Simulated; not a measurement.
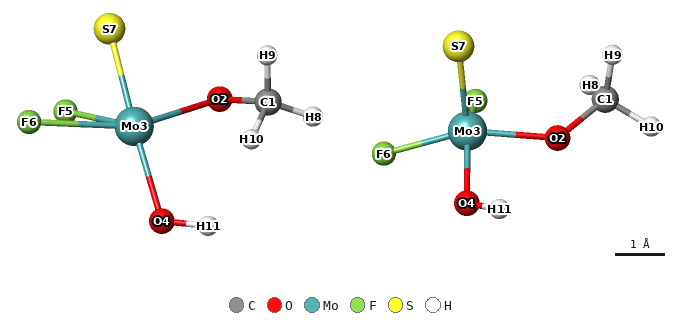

Two geometries of CH4F2MoO2S (coarse preliminary run), drawn at one scale. One is the start of a relaxation, the other its converged end. A ball-and-stick model, seen at a tilt.

Method: RKS PBE-D4/def2-SVP. (force threshold 0.03 eV/Å; at most 200 steps)

**Which geometry has the lower energy?**

The right one is the relaxed one. The start comes from a force field. H8 moves most after the best rigid fit: 1.75 Å. By element the largest moves are H 1.75 Å, S 1.68 Å, O 1.53 Å, F 1.50 Å, C 0.34 Å, Mo 0.19 Å. Near-neighbour distances that change, for instance: Mo3–H10 2.468 → 3.887 Å, F5–S7 2.177 → 3.175 Å, O2–Mo3 2.384 → 1.878 Å, Mo3–F6 2.244 → 1.871 Å. Bond angles that change, for instance: O4–Mo3–S7 174.8° → 109.1°, F5–Mo3–S7 61.3° → 104.6°, C1–O2–Mo3 93.4° → 132.9°. Among other motions, groups turn about C1–O2 by about 160°. The energy falls by 199.3 kcal/mol in 33 accepted moves (35 points after the start). The largest force component goes from 4 to 0.029 eV/Å. The line search rejected the trial steps at points 12, 23 of the run, counted from 0. The forces were under the threshold at step 24 (counted from 0), but the run went on from there. The run took 47 s on 4 threads of Intel Xeon 6975P-C (shared host).
